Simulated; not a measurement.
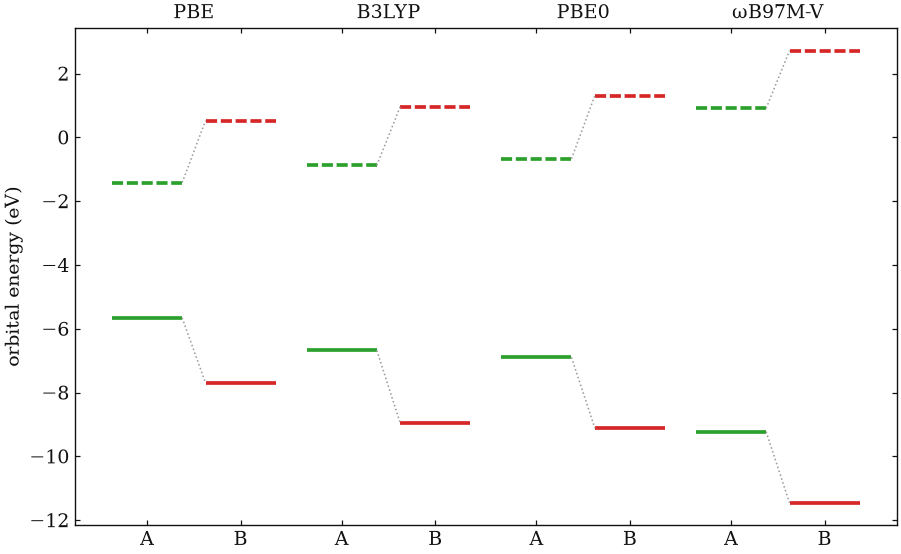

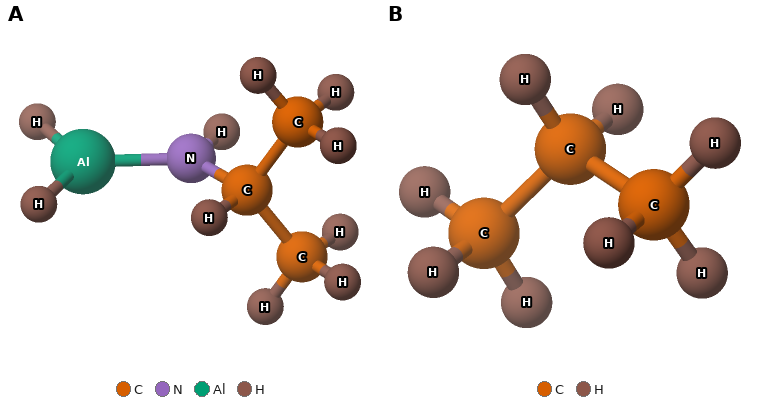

One change: A, C₃H₁₀AlN (SMILES CC(C)[NH][AlH2]), becomes B, C₃H₈ (SMILES CCC). AlNH₃ (bound through N) on C is replaced by H. HOMO (solid) and LUMO (dashed) computed in def2-TZVPP at PBE0-D4/def2-TZVP geometries, both minima by their frequencies, gas phase. Empty levels above zero depend strongly on the basis.

Question: What does the change do to HOMO and LUMO?

Answer: PBE: the HOMO falls by 2.04 eV, the LUMO rises by 1.95 eV, and the separation goes from 4.24 to 8.22 eV. B3LYP: the HOMO falls by 2.27 eV, the LUMO rises by 1.83 eV, and the separation goes from 5.80 to 9.91 eV. PBE0: the HOMO falls by 2.22 eV, the LUMO rises by 1.98 eV, and the separation goes from 6.23 to 10.42 eV. ωB97M-V: the HOMO falls by 2.23 eV, the LUMO rises by 1.81 eV, and the separation goes from 10.14 to 14.17 eV.

Question: Do the functionals agree on the effect?

Answer: They agree on the direction for both levels; the HOMO shift lies between −2.27 and −2.04 eV and the LUMO shift between 1.81 and 1.98 eV, while the separations themselves differ by up to 6.0 eV between functionals.

Known limits of this run: one conformer of each flexible molecule.
